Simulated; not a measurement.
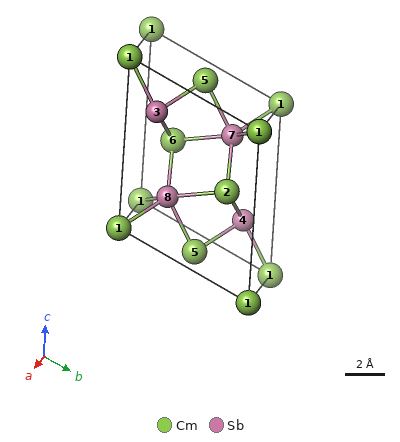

The structure as given in the input (ball-and-stick view of the reduced cell, seen slightly off an axis; atoms are numbered from 1 in the order of the input). Near neighbours in the crystal (not all of them lie inside the picture): Cm has 6 Sb at 3.21 Å; Sb has 6 Cm at 3.21 Å.

# Single-point calculation of CmSb

CmSb (P6₃/mmc, 8 atoms in the cell), set up with DFT PBE+U, scalar-relativistic, plane waves, PAW, Ueff = 4 eV on Cm f.

The structure was built on a prototype by a generator; it need not be a known phase. It belongs to a series of runs on one base structure; here: ferromagnetic, doubled cell.

### The input
```yaml
crystal:
  lattice:
    - [4.4530842028, 0.0, 0.0]
    - [-2.2265421014, 3.8564840448, 7.6609945827]
    - [0.0, 0.0, 15.3219891655]
  atoms:
    - { symbol: Cm, position: [1.0, 1.0, 0.0], spin: 7.0 }
    - { symbol: Cm, position: [1.0, 1.0, 0.25], spin: 7.0 }
    - { symbol: Sb, position: [0.3333333333, 0.6666666667, 0.7916666667] }
    - { symbol: Sb, position: [0.6666666667, 0.3333333333, 0.2083333333] }
    - { symbol: Cm, position: [1.0, 1.0, 0.5], spin: 7.0 }
    - { symbol: Cm, position: [1.0, 1.0, 0.75], spin: 7.0 }
    - { symbol: Sb, position: [0.3333333333, 0.6666666667, 0.2916666667] }
    - { symbol: Sb, position: [0.6666666667, 0.3333333333, 0.7083333333] }
basis:
  ecutwfc: 420
  ecutrho_ratio: 4
kpoints:
  mp_grid: { grid: [8, 8, 8] }
hamiltonian:
  xc: pbe
  hubbard: { sites: [{ species: Cm, l: f, u_eff: 4.0 }] }
scf:
  occupations: { method: gaussian, width: 0.05 }
  lower_state_search: "off"
output:
  forces: true
  stress: true
  eigenvalues: true
  populations: true
  hubbard: { sites: [{ species: Cm, l: f }] }
magnetization:
  spin_polarized: true
checkpoint:
  read: start.run
  write: ck
  compress: false
  write_wavefunctions: false
  write_every: 100000
```

Machine: 2 threads of an x86-64 CPU, shared host.

### Output
```
Cm: projections on atomic orbitals take those of the free atom [Xe 4f14 5d10] 5f7 6s2 6p6 6d1 7s2, of charge +0.00 (hamiltonian.pseudopotentials.projection_atoms); the dataset's partial waves leave at most 1.5e-4 of an orbital's norm unspanned inside its sphere
Sb: projections on atomic orbitals take those of the free atom [Kr] 4d10 5s2 5p3, of charge +0.00 (hamiltonian.pseudopotentials.projection_atoms); the dataset's partial waves leave at most 3.6e-6 of an orbital's norm unspanned inside its sphere
Engine: dft, x86_64-unknown-linux-gnu
Pseudopotentials: kind: paw
Pseudopotential: Cm, paw, valence charge 18, recommended cutoff 420 eV (normal), Cm.paw
Pseudopotential: Sb, paw, valence charge 15, recommended cutoff 420 eV (normal), Sb.paw
Functional definition: PBE
  parameter kappa = 0.804
  parameter beta = 0.06672455060314922
  exchange = pbe_x(kappa = kappa, mu = beta*pi^2/3)
  correlation = pbe_c(beta = beta)
Error: memory limit exceeded: the `scf loop` phase needs 2.87 GiB against the run's memory maximum of 2.60 GiB; largest carriers: wavefunctions 1.40 GiB, hubbard atomic tables 0.76 GiB, unmodelled-tail allowance 0.30 GiB, ion tables 0.08 GiB, non-local projections 0.08 GiB; this run sums exchange and correlation above basis.xc_grid: 1 (its plan line states the level, which a resume's fixed deck keeps): xc box scratch, where this phase holds it, is freed by typing basis.xc_grid: 1 where that is served, the dense box, on which forces and the stress change with where the atoms sit on the grid; above 1 it holds sets of fields, each of the dense FFT grid's size, one where xc_sum_sets_ram_shed is told, and more where that grid is small for the threads, which a lower --threads can ease, or where more sets divide its points along the first axis more evenly among the threads; basis.xc_grid: 2 can take less where it holds more than four sets; beside a kernel that the sum folds it holds no such fields, which stand under nonlocal-correlation fold; on files that bring a core charge a lower level frees more under converged xc re-evaluation or converged xc re-evaluation excess, where this phase holds it, and far more under ion tables or, behind the SCF, source scf tables, which hold that charge on the exchange–correlation grid, the cube of the level in points for each point of the dense grid (where the key is left out runs that use forces, runs that use the stress, dielectric runs by a finite field, finite-displacement phonons, runs of phonons.displacement_patterns under a GGA or a meta-GGA, phonons by method: dfpt, dielectric runs by the response, runs on support functions, runs on PAW files under a meta-GGA or a hybrid on one, runs at kind: all_electron or under a hybrid on a GGA, runs under a text's formulas of a gradient, and runs on PAW files that evaluate rPW86 or Becke's exchange or LYP's correlation can take a finer level, which can go by the root key accuracy; a number is taken as typed; a frozen pass over a finer state takes that state's level too); a lower level also moves a phonon response's frequencies, a U that a linear-response series measures and a field's Born charges, by the response (dielectric, § Limitations, in the input reference) or by a finite field; with basis.ecutrho_ratio left out a phonons.method: dfpt run under a GGA can take a denser grid at level 1, and more memory; under checkpoint.post_process_only, output.atomic_orbital_hamiltonian's pass stands at its saved state's level: that level is lowered only in the run that saves the state, and a lower --threads takes less chiefly on a dense grid that is small for the threads; non-local projections is the array of inner products of the pseudopotential's projectors with the orbitals, which an SCF loop keeps beside the orbitals for the next solve to start from, for a minimisation of the free energy, a PAW set's density build and a projected closing non-local energy to read, projectors by bands for every k-point of every spin channel, and up to twice that for orbitals of two components: no plan sheds it and a spill directory takes the orbitals, not it: fewer bands or k-points take less; a later phase of this entry needs more than this one; wavefunction blocks cannot be spilled: the DFT+U terms tabulate every k-point at once
with nothing else changed it takes a maximum of at least 2.88 GiB, with nothing to spare, and 3.16 GiB leaves up to a tenth: --max-ram 3.16GiB where that set the maximum, else more of the term that did, and with no share typed, where 3.16 GiB is over 0.88 of the host's memory or its container's limit, a share of 0.88 or more that holds the maximum too (--max-ram-frac F), where one does; The budget is ten elevenths of this run's memory maximum, which was set by `override`, `--max-ram`. Only more of that lifts it, as far as the next of its terms, where there is one: `probe`, the memory found free on the host or within its container's limit (plus what this process already holds); `hard-limit-fraction`, `--max-ram-frac`'s share of the host's memory or its container's limit, at most the whole. Or run on fewer --threads (every phase holds memory for each worker), or reduce the deck (k-points, bands, cutoff, basis.xc_grid; a resume cannot: its deck is fixed); --dry-run prints the memory plan (there is none under scf.eigensolver.kind: dense, nor of a phonons: deck that is refused for the q-mesh of its integrals; under relax.cell it leaves out what runs after the relaxation; the manual's page Python interface lists what else it leaves out, under The engine at run.memory_plan())
```

### What the run reported

```json
{"quantity": "outcome", "value": "refused by the program"}
{"quantity": "space group (tolerance 0.01 Å)", "value": "P6₃/mmc (194)"}
```

### Diagnosis

The program refused the input: “memory limit exceeded: the `scf loop` phase needs 2.87 GiB against the run's memory maximum of 2.60 GiB; largest carriers: wavefunctions 1.40 GiB, hubbard atomic tables 0.76 GiB, unmodelled-tail allowance 0.30 GiB, ion tables 0.08 GiB, non-local projections 0.08 GiB …”

The PBE+U single point behind this (8 atoms in its input) lasted 10 s of wall time on 2 threads (processor not recorded). The program was a development build.
